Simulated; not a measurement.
# Calculations on Si$_{2}$NH$_{7}$O

## 1. Relaxation

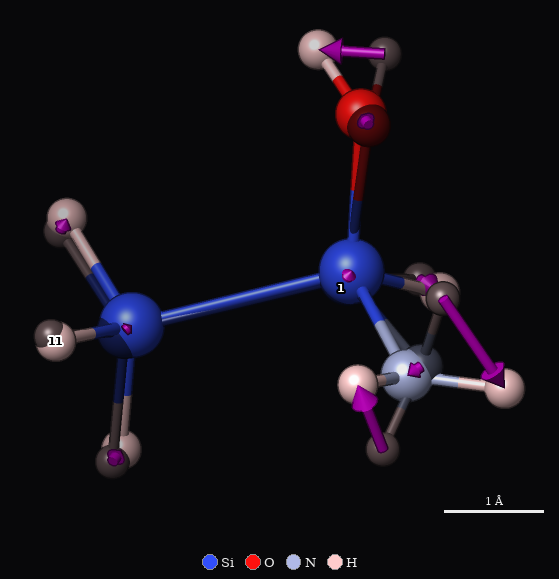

A relaxation of Si2NH7O. The starting structure is drawn faded, the final one solid; purple arrows show the displacements, at their true length. The two geometries are superimposed by the best rigid fit.

The picture is a ball-and-stick view, seen at a tilt.

The run was meant to prepare an end point of a later path (reaction) calculation, from a guessed geometry; whether the relaxed structure still is that end point isn't judged here.

Level of theory: RKS r2SCAN-D4/def2-mTZVP. (no spin polarisation; force threshold 0.03 eV/Å; at most 50 steps)

> Atoms of which element are displaced furthest, and by how much?

Hydrogen: up to 1.22 Å, against 0.20 Å for oxygen.

> Describe the change and its energy.

An H atom moves most after the best rigid fit: 1.22 Å. Largest moves by element: H 1.22 Å, O 0.20 Å, N 0.18 Å, Si 0.12 Å. Some distances before and after: O–Si 1.724 → 1.670 Å, H–N 1.019 → 1.012 Å, Si–Si 2.354 → 2.348 Å. Bond angles that change, for instance: Si–N–H 104.6° → 120.3°, O–Si–N 96.3° → 111.2°, N–Si–H 114.4° → 105.7°. Among other motions, groups turn about N–Si by about 75°, O–Si by about 45°. Over 21 accepted moves (25 points after the start) the energy falls by 23.2 kJ/mol. Largest force component: 0.98 eV/Å at the start, 0.012 eV/Å at the end. The line search rejected the trial steps at points 8, 10, 17, 18 of the run, counted from 0. The forces were under the threshold at step 11 (counted from 0), but the run went on from there. Cost: 85 s on 4 threads of Arm Neoverse N1, with other jobs on the host, peak memory 0.17 GiB.

## 2. Relaxation

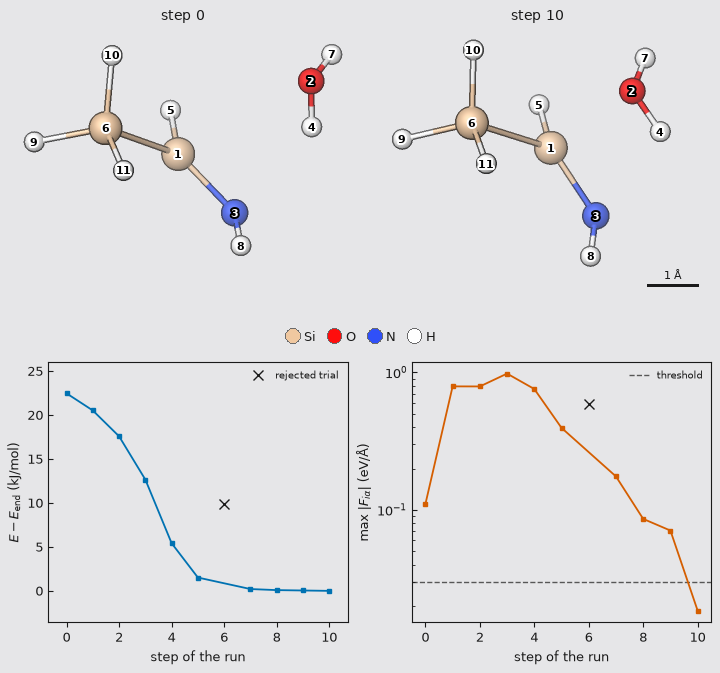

First and last geometry of a relaxation of Si2NH7O, with the history of the run. Style: ball-and-stick. Shown at a tilt.

The run was meant to prepare an end point of a later path (reaction) calculation, from a guessed geometry; whether the relaxed structure still is that end point isn't judged here.

All numbers below come from RKS r2SCAN-D4/def2-mTZVP.

Input file:
```yaml
crystal:
  periodic: [false, false, false]
  atoms:
    - { symbol: Si, position_ang: [0.431203, 0.057272, -0.807295] }
    - { symbol: O, position_ang: [-0.402898, 2.14236, 1.279332] }
    - { symbol: "N", position_ang: [1.838295, 0.593805, -0.211746] }
    - { symbol: H, position_ang: [0.529344, 2.063235, 1.015276] }
    - { symbol: H, position_ang: [-0.186713, 0.92094, -1.845904] }
    - { symbol: Si, position_ang: [-0.775862, -1.895493, -0.299632] }
    - { symbol: H, position_ang: [-0.660508, 3.024363, 0.977748] }
    - { symbol: H, position_ang: [2.328783, 0.024694, 0.476333] }
    - { symbol: H, position_ang: [-0.791771, -2.807374, -1.478225] }
    - { symbol: H, position_ang: [-2.179117, -1.538992, 0.045122] }
    - { symbol: H, position_ang: [-0.130955, -2.58471, 0.849091] }
basis:
  gaussian: { orbitals: def2-mTZVP }
hamiltonian:
  xc: r2scan
  dispersion: d4
relax:
  f_tol: 0.03
  max_steps: 50
```

Command:
```bash
dft run input.yaml --threads 4 --pin off --max-ram 5120MiB --backend cpu --events-out ev --progress --plain --runs-dir out
```

Read the history and describe the run.

Answer. It converged. After 9 accepted moves (10 points after the start) the energy has fallen by 22.5 kJ/mol. The largest force component goes from 0.11 to 0.019 eV/Å. The line search rejected the trial step at point 6 of the run, counted from 0. The atom that moves furthest after the best rigid fit is H7 (0.81 Å). Largest moves by element: H 0.81 Å, O 0.68 Å, Si 0.39 Å, N 0.16 Å. Some distances before and after: Si1–O2 3.066 → 2.047 Å, O2–H4 0.972 → 0.991 Å, Si1–H5 1.485 → 1.495 Å, Si1–N3 1.619 → 1.628 Å. Bond angles that change, for instance: H5–Si1–Si6 114.9° → 110.8°, Si1–N3–H8 118.8° → 121.6°, H4–O2–H7 104.2° → 106.5°.

Limits of the set-up: the start holds two separate molecules, 2.3 Å apart at their closest, whose relative position is a soft coordinate.

## 3. Path

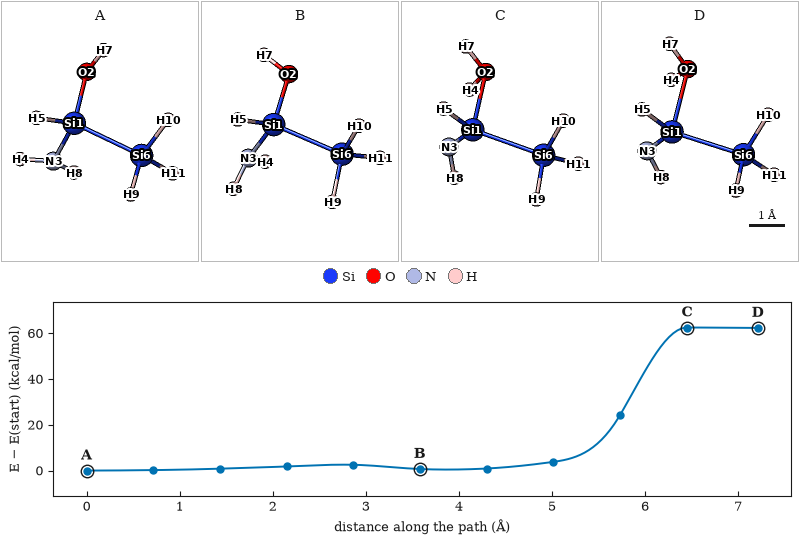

A search for the minimum-energy path of Si2NH7O by the nudged elastic band. Images are numbered from 0 (start) to 10 (end). Frames A to D are images 0, 5, 9, 10. The picture is a ball-and-stick view, seen from a free direction.

All numbers below come from an electronic-structure code, RKS r2SCAN-D4/def2-mTZVP. Settings: 9 movable images; climbing image; force threshold 0.03 eV/Å; iteration limit 60; starting path through a guess of the saddle point.

Question: Describe the mechanism and the energy profile.

Answer: Forward barrier 62.5 kcal/mol, backward barrier 0.2 kcal/mol, with image 9 at the top; the reaction energy is +62.3 kcal/mol. A hydrogen atom shifts from one atom to another. Breaking: N3–H4 (1.01 → 1.78 at the top → 2.18 Å). Forming: O2–H4 (3.26 → 1.04 at the top → 0.99 Å). The band is converged. At the top, the vibrational analysis gives one imaginary mode (208i cm⁻¹), as a transition state must have.

The run took 26 min on 4 threads of Arm Neoverse N1 (shared host), peak memory 0.19 GiB.
